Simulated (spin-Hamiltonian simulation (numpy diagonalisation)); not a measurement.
# Which parameter changed? EPR of an aluminium centre

Both are simulated powder spectra of a spin-1/2 centre with an aluminium nucleus at 9.8 GHz, from spin Hamiltonians that differ in one respect. Spectrum 1 has spin S = 1/2; g = 2.0091; A⊥(²⁷Al) = 637 MHz and A∥(²⁷Al) = 671 MHz; one neighbouring Cl atom with an isotropic coupling of 21.9 MHz and a dipolar one of 6.60 MHz to ³⁵Cl.

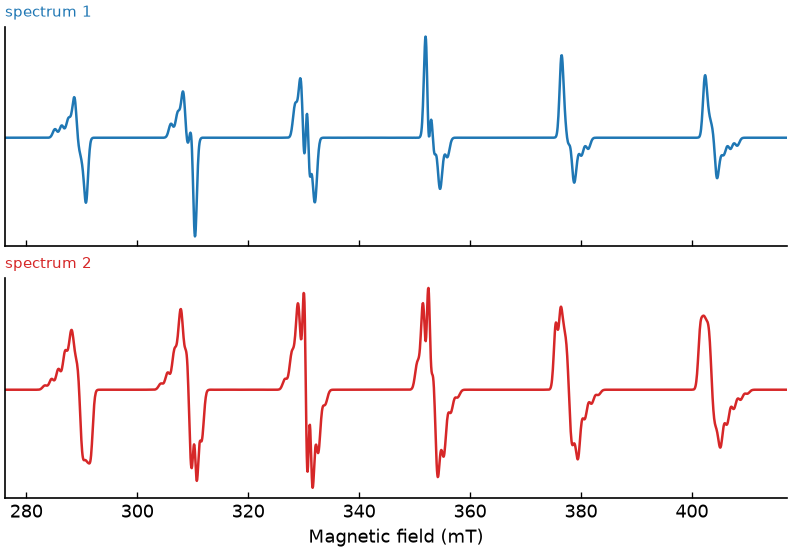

**Which parameter differs in spectrum 2?**

The neighbouring atoms with a nuclear spin changed: one Cl (21.9 MHz to ³⁵Cl) in the first, two Cl (21.9 MHz to ³⁵Cl) in the second. The line width is 0.72 mT in the first spectrum and 0.74 mT in the second.
